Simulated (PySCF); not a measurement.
The calculation's input:

```
{"job": {"kind": "uv", "xc": "CAM-B3LYP", "basis": "def2-SVPD", "ip": false, "nstates": 10}, "charge": 0, "multiplicity": 1}
Ru     0.101618    -0.006445     0.095687
I      0.027694     0.020084     2.838003
C      0.217462    -0.024850    -1.805807
O      0.273096    -0.036786    -2.940491
I      2.844600    -0.019951     0.024042
C     -1.800079     0.000402     0.209142
O     -2.934762     0.002988     0.264181
C      0.282427     1.938586     0.256096
O      0.414949     3.055496     0.375290
C      0.272430    -1.949782     0.288428
O      0.398615    -3.065241     0.426319
```

Run with:

```sh
OMP_NUM_THREADS=1 python probes_run.py task.json out
```

Geometry: PBE0-D3(BJ)/def2-SVP; core potentials replace the inner electrons of Ru and I.

Level of theory: PySCF, CAM-B3LYP/def2-SVPD, SCF density, gas phase, scalar-relativistic core potentials on the heavy atoms.

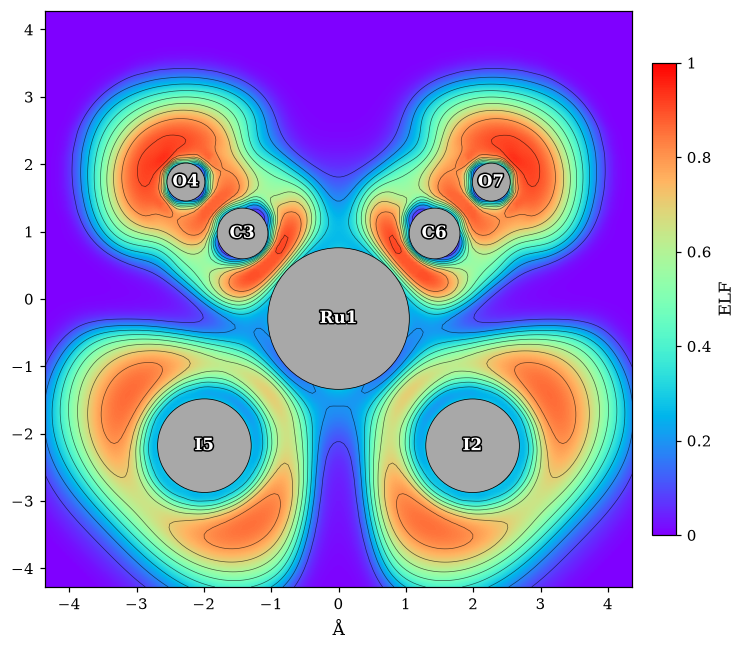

C₄I₂O₄Ru (cis-RuI2(CO)4). ELF on the plane of atoms I2, Ru1 and C6. Grey discs cover the atomic cores.

**Interpret the plot.**

The section cuts through Ru, I, C and O sites. C–O (1.14 Å): the ELF peaks at about 0.85 between the atoms (a short, multiple covalent bond). C–Ru (1.91 Å): the ELF peaks at about 0.90 in the valence shell of C, 0.5 Å from its nucleus, and is about 0.25 at the midpoint. Ru–I (2.74 Å): the ELF peaks at about 0.70 in the valence shell of I, 1.2 Å from its nucleus, and is about 0.60 at the midpoint. The ELF also peaks beside O4 and O7, away from the bonds: lone-pair regions.

The TDDFT CAM-B3LYP/def2-SVPD run behind this (11 atoms in its input) needed 4 min of wall time on one thread of Arm Neoverse V1, with a peak memory of 1.7 GiB. The host was shared, so the time is rough.
